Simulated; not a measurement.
**Molecular dynamics, with input and output: CH2B2F2 (part 1 of 4)**

CH2B2F2, computed with RKS r2SCAN-D4/6-31G.

It belongs to a series of runs on one base structure; here: dynamics from the highest image of the converged band. Figures and captions count atoms from 1; the log counts them from 0 in places.

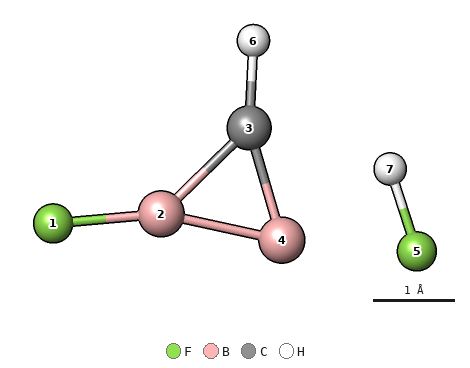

**Figure 1.** The structure as given in the input (ball-and-stick view, seen on its broad side; atoms are numbered from 1 in the order of the input).

Input file:
```yaml
crystal:
  periodic: [false, false, false]
  atoms:
    - { symbol: F, position_ang: [-1.064535, -2.289619, 0.687763] }
    - { symbol: B, position_ang: [-0.604125, -1.109519, 0.204339] }
    - { symbol: C, position_ang: [0.384151, 0.01371, 0.544016] }
    - { symbol: B, position_ang: [-0.390147, 0.141172, -0.676137] }
    - { symbol: F, position_ang: [0.042879, 1.532914, -1.525183] }
    - { symbol: H, position_ang: [1.08678, 0.237108, 1.337776] }
    - { symbol: H, position_ang: [0.606097, 1.406233, -0.618275] }
basis:
  gaussian: { orbitals: "6-31G" }
hamiltonian:
  xc: r2scan
  dispersion: d4
md:
  timestep: 0.5
  n_steps: 200
  ensemble: nve
  temperature: 300.0
  initial_velocities: maxwell_boltzmann
  seed: 9064
```

Command:
```bash
dft run input.yaml --threads 1 --pin off --max-ram 2048MiB --backend cpu --events-out ev --progress --plain --runs-dir out
```

What the program printed:
```
Engine: dft, aarch64-unknown-linux-gnu
Functional definition: r2SCAN
  parameter k0 = 0.174
  parameter k1 = 0.065
  parameter a1 = 4.9479
  exchange = r2scan_x(k0 = k0, k1 = k1, a1 = a1)
  correlation = r2scan_c
649 factors; integrals over basis functions are off by at most 1.8e-4 eV
mean field evaluation 1: about -7842.4275 eV, gradient 4.7e1 eV
mean field evaluation 2: about -7826.0587 eV, gradient 8.5e1 eV
mean field evaluation 4: about -7847.8054 eV, gradient 6.4e0 eV
mean field evaluation 8: about -7847.8850 eV, gradient 2.3e-1 eV
mean field -7847.88516072 eV, -288.4044601687 hartree, gradient 2.1e-5 eV, S^2 0.000000; 0 other end points of the search recorded, 0 dependent functions left out
the calculation of the forces begins
reference -7847.88516625 eV, -288.4044603720 hartree; 18, 18 occupied and 31, 31 virtual orbitals, 649 factors
md step     0: t =     0.00 fs  T =   300.0 K  F+E_penalty+E_count = -7847.90965311 eV  E_kin = 0.193890 eV  conserved = -7847.71576311 eV  (25 SCF iters)
these checks for a lower state are left out or cut short: starts, cluster_reference, orbital_swaps, neighbouring_geometries, increment
649 factors; integrals over basis functions are off by at most 1.8e-4 eV
mean field evaluation 16: about -7847.8796 eV, gradient 4.5e-1 eV
mean field -7847.88491376 eV, -288.4044510931 hartree, gradient 5.2e-5 eV, S^2 0.000000; 0 other end points of the search recorded, 0 dependent functions left out
the calculation of the forces begins
reference -7847.88491929 eV, -288.4044512963 hartree; 18, 18 occupied and 31, 31 virtual orbitals, 649 factors
md step     1: t =     0.50 fs  T =   299.6 K  F+E_penalty+E_count = -7847.90940716 eV  E_kin = 0.193643 eV  conserved = -7847.71576406 eV  (26 SCF iters)
[... from here on the SCF iterations and repeated set-up lines of each step are left out, up to the last step ...]
md step     2: t =     1.00 fs  T =   298.9 K  F+E_penalty+E_count = -7847.90894609 eV  E_kin = 0.193185 eV  conserved = -7847.71576156 eV  (27 SCF iters)
md step     3: t =     1.50 fs  T =   297.9 K  F+E_penalty+E_count = -7847.90832019 eV  E_kin = 0.192563 eV  conserved = -7847.71575685 eV  (28 SCF iters)
md step     4: t =     2.00 fs  T =   296.9 K  F+E_penalty+E_count = -7847.90761524 eV  E_kin = 0.191864 eV  conserved = -7847.71575151 eV  (28 SCF iters)
md step     5: t =     2.50 fs  T =   295.8 K  F+E_penalty+E_count = -7847.90692816 eV  E_kin = 0.191181 eV  conserved = -7847.71574685 eV  (28 SCF iters)
md step     6: t =     3.00 fs  T =   294.9 K  F+E_penalty+E_count = -7847.90634530 eV  E_kin = 0.190601 eV  conserved = -7847.71574384 eV  (27 SCF iters)
md step     7: t =     3.50 fs  T =   294.3 K  F+E_penalty+E_count = -7847.90592868 eV  E_kin = 0.190186 eV  conserved = -7847.71574255 eV  (27 SCF iters)
md step     8: t =     4.00 fs  T =   293.9 K  F+E_penalty+E_count = -7847.90571443 eV  E_kin = 0.189972 eV  conserved = -7847.71574238 eV  (28 SCF iters)
md step     9: t =     4.50 fs  T =   294.0 K  F+E_penalty+E_count = -7847.90572226 eV  E_kin = 0.189980 eV  conserved = -7847.71574236 eV  (27 SCF iters)
md step    10: t =     5.00 fs  T =   294.3 K  F+E_penalty+E_count = -7847.90597164 eV  E_kin = 0.190230 eV  conserved = -7847.71574124 eV  (27 SCF iters)
md step    11: t =     5.50 fs  T =   295.2 K  F+E_penalty+E_count = -7847.90649872 eV  E_kin = 0.190760 eV  conserved = -7847.71573852 eV  (27 SCF iters)
md step    12: t =     6.00 fs  T =   296.5 K  F+E_penalty+E_count = -7847.90736502 eV  E_kin = 0.191631 eV  conserved = -7847.71573436 eV  (28 SCF iters)
md step    13: t =     6.50 fs  T =   298.5 K  F+E_penalty+E_count = -7847.90865383 eV  E_kin = 0.192924 eV  conserved = -7847.71572988 eV  (27 SCF iters)
md step    14: t =     7.00 fs  T =   301.3 K  F+E_penalty+E_count = -7847.91045256 eV  E_kin = 0.194726 eV  conserved = -7847.71572674 eV  (28 SCF iters)
md step    15: t =     7.50 fs  T =   305.0 K  F+E_penalty+E_count = -7847.91282624 eV  E_kin = 0.197100 eV  conserved = -7847.71572663 eV  (28 SCF iters)
md step    16: t =     8.00 fs  T =   309.5 K  F+E_penalty+E_count = -7847.91579103 eV  E_kin = 0.200060 eV  conserved = -7847.71573057 eV  (26 SCF iters)
md step    17: t =     8.50 fs  T =   315.0 K  F+E_penalty+E_count = -7847.91929802 eV  E_kin = 0.203559 eV  conserved = -7847.71573859 eV  (27 SCF iters)
md step    18: t =     9.00 fs  T =   321.0 K  F+E_penalty+E_count = -7847.92323297 eV  E_kin = 0.207483 eV  conserved = -7847.71574965 eV  (27 SCF iters)
md step    19: t =     9.50 fs  T =   327.5 K  F+E_penalty+E_count = -7847.92743319 eV  E_kin = 0.211671 eV  conserved = -7847.71576192 eV  (27 SCF iters)
md step    20: t =    10.00 fs  T =   334.1 K  F+E_penalty+E_count = -7847.93171710 eV  E_kin = 0.215944 eV  conserved = -7847.71577317 eV  (28 SCF iters)
md step    21: t =    10.50 fs  T =   340.6 K  F+E_penalty+E_count = -7847.93591853 eV  E_kin = 0.220137 eV  conserved = -7847.71578172 eV  (27 SCF iters)
md step    22: t =    11.00 fs  T =   346.8 K  F+E_penalty+E_count = -7847.93991277 eV  E_kin = 0.224126 eV  conserved = -7847.71578709 eV  (27 SCF iters)
md step    23: t =    11.50 fs  T =   352.5 K  F+E_penalty+E_count = -7847.94362604 eV  E_kin = 0.227837 eV  conserved = -7847.71578951 eV  (26 SCF iters)
md step    24: t =    12.00 fs  T =   357.8 K  F+E_penalty+E_count = -7847.94703183 eV  E_kin = 0.231242 eV  conserved = -7847.71578979 eV  (27 SCF iters)
md step    25: t =    12.50 fs  T =   362.6 K  F+E_penalty+E_count = -7847.95013589 eV  E_kin = 0.234346 eV  conserved = -7847.71578974 eV  (27 SCF iters)
md step    26: t =    13.00 fs  T =   367.0 K  F+E_penalty+E_count = -7847.95295062 eV  E_kin = 0.237160 eV  conserved = -7847.71579063 eV  (28 SCF iters)
md step    27: t =    13.50 fs  T =   370.8 K  F+E_penalty+E_count = -7847.95547294 eV  E_kin = 0.239680 eV  conserved = -7847.71579305 eV  (28 SCF iters)
md step    28: t =    14.00 fs  T =   374.2 K  F+E_penalty+E_count = -7847.95767287 eV  E_kin = 0.241876 eV  conserved = -7847.71579689 eV  (27 SCF iters)
md step    29: t =    14.50 fs  T =   377.1 K  F+E_penalty+E_count = -7847.95949547 eV  E_kin = 0.243694 eV  conserved = -7847.71580108 eV  (27 SCF iters)
md step    30: t =    15.00 fs  T =   379.2 K  F+E_penalty+E_count = -7847.96087538 eV  E_kin = 0.245071 eV  conserved = -7847.71580464 eV  (27 SCF iters)
md step    31: t =    15.50 fs  T =   380.6 K  F+E_penalty+E_count = -7847.96175553 eV  E_kin = 0.245950 eV  conserved = -7847.71580588 eV  (28 SCF iters)
md step    32: t =    16.00 fs  T =   381.1 K  F+E_penalty+E_count = -7847.96211153 eV  E_kin = 0.246308 eV  conserved = -7847.71580363 eV  (27 SCF iters)
md step    33: t =    16.50 fs  T =   380.9 K  F+E_penalty+E_count = -7847.96196855 eV  E_kin = 0.246170 eV  conserved = -7847.71579852 eV  (27 SCF iters)
md step    34: t =    17.00 fs  T =   380.0 K  F+E_penalty+E_count = -7847.96139601 eV  E_kin = 0.245604 eV  conserved = -7847.71579165 eV  (27 SCF iters)
md step    35: t =    17.50 fs  T =   378.6 K  F+E_penalty+E_count = -7847.96048972 eV  E_kin = 0.244705 eV  conserved = -7847.71578479 eV  (27 SCF iters)
md step    36: t =    18.00 fs  T =   376.9 K  F+E_penalty+E_count = -7847.95934384 eV  E_kin = 0.243564 eV  conserved = -7847.71578027 eV  (27 SCF iters)
md step    37: t =    18.50 fs  T =   374.8 K  F+E_penalty+E_count = -7847.95801859 eV  E_kin = 0.242239 eV  conserved = -7847.71577933 eV  (26 SCF iters)
md step    38: t =    19.00 fs  T =   372.5 K  F+E_penalty+E_count = -7847.95652206 eV  E_kin = 0.240740 eV  conserved = -7847.71578162 eV  (27 SCF iters)
md step    39: t =    19.50 fs  T =   369.8 K  F+E_penalty+E_count = -7847.95481488 eV  E_kin = 0.239029 eV  conserved = -7847.71578567 eV  (27 SCF iters)
md step    40: t =    20.00 fs  T =   366.8 K  F+E_penalty+E_count = -7847.95283271 eV  E_kin = 0.237043 eV  conserved = -7847.71578953 eV  (28 SCF iters)
md step    41: t =    20.50 fs  T =   363.2 K  F+E_penalty+E_count = -7847.95051780 eV  E_kin = 0.234727 eV  conserved = -7847.71579113 eV  (27 SCF iters)
md step    42: t =    21.00 fs  T =   359.1 K  F+E_penalty+E_count = -7847.94784911 eV  E_kin = 0.232060 eV  conserved = -7847.71578950 eV  (27 SCF iters)
md step    43: t =    21.50 fs  T =   354.4 K  F+E_penalty+E_count = -7847.94485678 eV  E_kin = 0.229072 eV  conserved = -7847.71578487 eV  (28 SCF iters)
md step    44: t =    22.00 fs  T =   349.4 K  F+E_penalty+E_count = -7847.94161632 eV  E_kin = 0.225837 eV  conserved = -7847.71577885 eV  (27 SCF iters)
md step    45: t =    22.50 fs  T =   344.2 K  F+E_penalty+E_count = -7847.93822383 eV  E_kin = 0.222450 eV  conserved = -7847.71577346 eV  (27 SCF iters)
md step    46: t =    23.00 fs  T =   338.8 K  F+E_penalty+E_count = -7847.93476404 eV  E_kin = 0.218994 eV  conserved = -7847.71577042 eV  (27 SCF iters)
md step    47: t =    23.50 fs  T =   333.5 K  F+E_penalty+E_count = -7847.93128334 eV  E_kin = 0.215513 eV  conserved = -7847.71577039 eV  (27 SCF iters)
md step    48: t =    24.00 fs  T =   328.0 K  F+E_penalty+E_count = -7847.92777933 eV  E_kin = 0.212007 eV  conserved = -7847.71577272 eV  (27 SCF iters)
md step    49: t =    24.50 fs  T =   322.5 K  F+E_penalty+E_count = -7847.92421148 eV  E_kin = 0.208436 eV  conserved = -7847.71577558 eV  (27 SCF iters)
md step    50: t =    25.00 fs  T =   316.8 K  F+E_penalty+E_count = -7847.92053005 eV  E_kin = 0.204753 eV  conserved = -7847.71577668 eV  (27 SCF iters)
md step    51: t =    25.50 fs  T =   310.9 K  F+E_penalty+E_count = -7847.91671307 eV  E_kin = 0.200939 eV  conserved = -7847.71577406 eV  (29 SCF iters)
md step    52: t =    26.00 fs  T =   304.9 K  F+E_penalty+E_count = -7847.91279736 eV  E_kin = 0.197030 eV  conserved = -7847.71576698 eV  (28 SCF iters)
md step    53: t =    26.50 fs  T =   298.8 K  F+E_penalty+E_count = -7847.90889036 eV  E_kin = 0.193134 eV  conserved = -7847.71575635 eV  (28 SCF iters)
md step    54: t =    27.00 fs  T =   293.1 K  F+E_penalty+E_count = -7847.90515551 eV  E_kin = 0.189411 eV  conserved = -7847.71574455 eV  (23 SCF iters)
md step    55: t =    27.50 fs  T =   287.9 K  F+E_penalty+E_count = -7847.90177536 eV  E_kin = 0.186041 eV  conserved = -7847.71573457 eV  (24 SCF iters)
md step    56: t =    28.00 fs  T =   283.4 K  F+E_penalty+E_count = -7847.89890535 eV  E_kin = 0.183177 eV  conserved = -7847.71572867 eV  (23 SCF iters)
md step    57: t =    28.50 fs  T =   279.9 K  F+E_penalty+E_count = -7847.89663732 eV  E_kin = 0.180910 eV  conserved = -7847.71572757 eV  (23 SCF iters)
md step    58: t =    29.00 fs  T =   277.4 K  F+E_penalty+E_count = -7847.89498719 eV  E_kin = 0.179257 eV  conserved = -7847.71573051 eV  (22 SCF iters)
md step    59: t =    29.50 fs  T =   275.7 K  F+E_penalty+E_count = -7847.89390940 eV  E_kin = 0.178174 eV  conserved = -7847.71573514 eV  (27 SCF iters)
md step    60: t =    30.00 fs  T =   274.8 K  F+E_penalty+E_count = -7847.89333207 eV  E_kin = 0.177593 eV  conserved = -7847.71573899 eV  (24 SCF iters)
md step    61: t =    30.50 fs  T =   274.6 K  F+E_penalty+E_count = -7847.89319453 eV  E_kin = 0.177454 eV  conserved = -7847.71574052 eV  (24 SCF iters)
md step    62: t =    31.00 fs  T =   275.0 K  F+E_penalty+E_count = -7847.89347155 eV  E_kin = 0.177732 eV  conserved = -7847.71573962 eV  (24 SCF iters)
md step    63: t =    31.50 fs  T =   276.1 K  F+E_penalty+E_count = -7847.89417519 eV  E_kin = 0.178438 eV  conserved = -7847.71573752 eV  (25 SCF iters)
md step    64: t =    32.00 fs  T =   277.9 K  F+E_penalty+E_count = -7847.89533565 eV  E_kin = 0.179599 eV  conserved = -7847.71573622 eV  (24 SCF iters)
md step    65: t =    32.50 fs  T =   280.4 K  F+E_penalty+E_count = -7847.89697100 eV  E_kin = 0.181234 eV  conserved = -7847.71573746 eV  (25 SCF iters)
md step    66: t =    33.00 fs  T =   283.6 K  F+E_penalty+E_count = -7847.89905959 eV  E_kin = 0.183318 eV  conserved = -7847.71574209 eV  (24 SCF iters)
md step    67: t =    33.50 fs  T =   287.4 K  F+E_penalty+E_count = -7847.90152679 eV  E_kin = 0.185777 eV  conserved = -7847.71574968 eV  (24 SCF iters)
md step    68: t =    34.00 fs  T =   291.6 K  F+E_penalty+E_count = -7847.90425145 eV  E_kin = 0.188493 eV  conserved = -7847.71575872 eV  (24 SCF iters)
md step    69: t =    34.50 fs  T =   296.0 K  F+E_penalty+E_count = -7847.90708987 eV  E_kin = 0.191323 eV  conserved = -7847.71576708 eV  (24 SCF iters)
md step    70: t =    35.00 fs  T =   300.4 K  F+E_penalty+E_count = -7847.90990822 eV  E_kin = 0.194135 eV  conserved = -7847.71577299 eV  (25 SCF iters)
md step    71: t =    35.50 fs  T =   304.6 K  F+E_penalty+E_count = -7847.91261096 eV  E_kin = 0.196835 eV  conserved = -7847.71577550 eV  (24 SCF iters)
md step    72: t =    36.00 fs  T =   308.5 K  F+E_penalty+E_count = -7847.91515530 eV  E_kin = 0.199380 eV  conserved = -7847.71577494 eV  (23 SCF iters)
md step    73: t =    36.50 fs  T =   312.2 K  F+E_penalty+E_count = -7847.91754663 eV  E_kin = 0.201774 eV  conserved = -7847.71577261 eV  (23 SCF iters)
md step    74: t =    37.00 fs  T =   315.7 K  F+E_penalty+E_count = -7847.91981861 eV  E_kin = 0.204048 eV  conserved = -7847.71577016 eV  (24 SCF iters)
md step    75: t =    37.50 fs  T =   319.1 K  F+E_penalty+E_count = -7847.92200734 eV  E_kin = 0.206238 eV  conserved = -7847.71576900 eV  (23 SCF iters)
md step    76: t =    38.00 fs  T =   322.4 K  F+E_penalty+E_count = -7847.92413009 eV  E_kin = 0.208360 eV  conserved = -7847.71576964 eV  (28 SCF iters)
md step    77: t =    38.50 fs  T =   325.6 K  F+E_penalty+E_count = -7847.92617715 eV  E_kin = 0.210406 eV  conserved = -7847.71577164 eV  (28 SCF iters)
md step    78: t =    39.00 fs  T =   328.6 K  F+E_penalty+E_count = -7847.92811794 eV  E_kin = 0.212344 eV  conserved = -7847.71577402 eV  (28 SCF iters)
md step    79: t =    39.50 fs  T =   331.3 K  F+E_penalty+E_count = -7847.92991667 eV  E_kin = 0.214141 eV  conserved = -7847.71577577 eV  (27 SCF iters)
md step    80: t =    40.00 fs  T =   333.9 K  F+E_penalty+E_count = -7847.93154896 eV  E_kin = 0.215773 eV  conserved = -7847.71577596 eV  (27 SCF iters)
md step    81: t =    40.50 fs  T =   336.1 K  F+E_penalty+E_count = -7847.93301333 eV  E_kin = 0.217239 eV  conserved = -7847.71577461 eV  (28 SCF iters)
md step    82: t =    41.00 fs  T =   338.2 K  F+E_penalty+E_count = -7847.93433126 eV  E_kin = 0.218559 eV  conserved = -7847.71577230 eV  (28 SCF iters)
md step    83: t =    41.50 fs  T =   340.0 K  F+E_penalty+E_count = -7847.93553779 eV  E_kin = 0.219768 eV  conserved = -7847.71577000 eV  (28 SCF iters)
md step    84: t =    42.00 fs  T =   341.8 K  F+E_penalty+E_count = -7847.93666657 eV  E_kin = 0.220898 eV  conserved = -7847.71576845 eV  (28 SCF iters)
md step    85: t =    42.50 fs  T =   343.4 K  F+E_penalty+E_count = -7847.93773622 eV  E_kin = 0.221968 eV  conserved = -7847.71576834 eV  (27 SCF iters)
md step    86: t =    43.00 fs  T =   345.0 K  F+E_penalty+E_count = -7847.93874169 eV  E_kin = 0.222972 eV  conserved = -7847.71576963 eV  (27 SCF iters)
md step    87: t =    43.50 fs  T =   346.4 K  F+E_penalty+E_count = -7847.93965418 eV  E_kin = 0.223882 eV  conserved = -7847.71577195 eV  (28 SCF iters)
md step    88: t =    44.00 fs  T =   347.6 K  F+E_penalty+E_count = -7847.94042709 eV  E_kin = 0.224652 eV  conserved = -7847.71577478 eV  (28 SCF iters)
md step    89: t =    44.50 fs  T =   348.5 K  F+E_penalty+E_count = -7847.94100487 eV  E_kin = 0.225227 eV  conserved = -7847.71577772 eV  (27 SCF iters)
md step    90: t =    45.00 fs  T =   349.0 K  F+E_penalty+E_count = -7847.94133088 eV  E_kin = 0.225550 eV  conserved = -7847.71578042 eV  (27 SCF iters)
md step    91: t =    45.50 fs  T =   349.0 K  F+E_penalty+E_count = -7847.94135368 eV  E_kin = 0.225571 eV  conserved = -7847.71578275 eV  (27 SCF iters)
md step    92: t =    46.00 fs  T =   348.5 K  F+E_penalty+E_count = -7847.94103163 eV  E_kin = 0.225247 eV  conserved = -7847.71578421 eV  (27 SCF iters)
md step    93: t =    46.50 fs  T =   347.4 K  F+E_penalty+E_count = -7847.94033949 eV  E_kin = 0.224555 eV  conserved = -7847.71578444 eV  (27 SCF iters)
md step    94: t =    47.00 fs  T =   345.8 K  F+E_penalty+E_count = -7847.93927514 eV  E_kin = 0.223492 eV  conserved = -7847.71578305 eV  (28 SCF iters)
md step    95: t =    47.50 fs  T =   343.6 K  F+E_penalty+E_count = -7847.93786523 eV  E_kin = 0.222085 eV  conserved = -7847.71577998 eV  (27 SCF iters)
md step    96: t =    48.00 fs  T =   341.0 K  F+E_penalty+E_count = -7847.93616497 eV  E_kin = 0.220389 eV  conserved = -7847.71577560 eV  (27 SCF iters)
md step    97: t =    48.50 fs  T =   338.0 K  F+E_penalty+E_count = -7847.93425051 eV  E_kin = 0.218480 eV  conserved = -7847.71577086 eV  (27 SCF iters)
md step    98: t =    49.00 fs  T =   334.9 K  F+E_penalty+E_count = -7847.93220458 eV  E_kin = 0.216438 eV  conserved = -7847.71576659 eV  (27 SCF iters)
md step    99: t =    49.50 fs  T =   331.6 K  F+E_penalty+E_count = -7847.93010190 eV  E_kin = 0.214339 eV  conserved = -7847.71576334 eV  (28 SCF iters)
md step   100: t =    50.00 fs  T =   328.4 K  F+E_penalty+E_count = -7847.92799921 eV  E_kin = 0.212238 eV  conserved = -7847.71576117 eV  (28 SCF iters)
md step   101: t =    50.50 fs  T =   325.2 K  F+E_penalty+E_count = -7847.92593346 eV  E_kin = 0.210174 eV  conserved = -7847.71575955 eV  (27 SCF iters)
md step   102: t =    51.00 fs  T =   322.1 K  F+E_penalty+E_count = -7847.92392843 eV  E_kin = 0.208170 eV  conserved = -7847.71575796 eV  (27 SCF iters)
md step   103: t =    51.50 fs  T =   319.1 K  F+E_penalty+E_count = -7847.92200452 eV  E_kin = 0.206249 eV  conserved = -7847.71575576 eV  (27 SCF iters)
md step   104: t =    52.00 fs  T =   316.3 K  F+E_penalty+E_count = -7847.92018833 eV  E_kin = 0.204436 eV  conserved = -7847.71575267 eV  (27 SCF iters)
md step   105: t =    52.50 fs  T =   313.7 K  F+E_penalty+E_count = -7847.91851678 eV  E_kin = 0.202768 eV  conserved = -7847.71574924 eV  (26 SCF iters)
md step   106: t =    53.00 fs  T =   311.4 K  F+E_penalty+E_count = -7847.91703226 eV  E_kin = 0.201286 eV  conserved = -7847.71574612 eV  (26 SCF iters)
md step   107: t =    53.50 fs  T =   309.5 K  F+E_penalty+E_count = -7847.91577120 eV  E_kin = 0.200027 eV  conserved = -7847.71574451 eV  (26 SCF iters)
md step   108: t =    54.00 fs  T =   307.9 K  F+E_penalty+E_count = -7847.91474706 eV  E_kin = 0.199002 eV  conserved = -7847.71574544 eV  (26 SCF iters)
```

Timing: the r2SCAN-D4/6-31G dynamics run behind this (7 atoms in its input) took 14 min (wall time) on one thread of Arm Neoverse N1, with a peak memory of 0.11 GiB. The host was shared, so the time is rough. The program was a development build.
